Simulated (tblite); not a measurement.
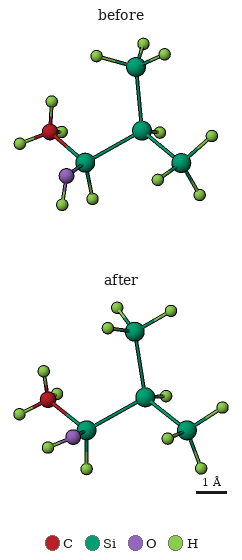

The structure of CH$_{12}$OSi$_{4}$ before (top) and after (bottom) a relaxation, at one scale.

A ball-and-stick model, seen at a tilt.

These are results of GFN2-xTB geometry optimisation, gas phase in tblite, not measurements. 

Q: Summarise the run.

A: An H atom moves most after the best rigid fit: 0.93 Å. By element the largest moves are H 0.93 Å, O 0.35 Å, Si 0.29 Å, C 0.22 Å. Among the contacts that change: Si–Si 2.219 → 2.327 Å, O–Si 1.712 → 1.639 Å, H–O 0.993 → 0.953 Å, C–Si 1.868 → 1.906 Å. Among the angles between lasting bonds that change: O–Si–Si 114.0° → 98.3°, Si–Si–H 106.9° → 120.3°, Si–O–H 108.6° → 122.1°. Among other motions, groups turn about O–Si by about 60°, Si–Si by about 40°. Over 167 geometry steps the energy falls by 17.8 kcal/mol.

Cost: the GFN2-xTB geometry optimisation behind this (18 atoms in its input) took 1.6 s of wall time on one thread of Arm Neoverse V1, with a peak memory of 0.18 GiB. The host was shared with other jobs.
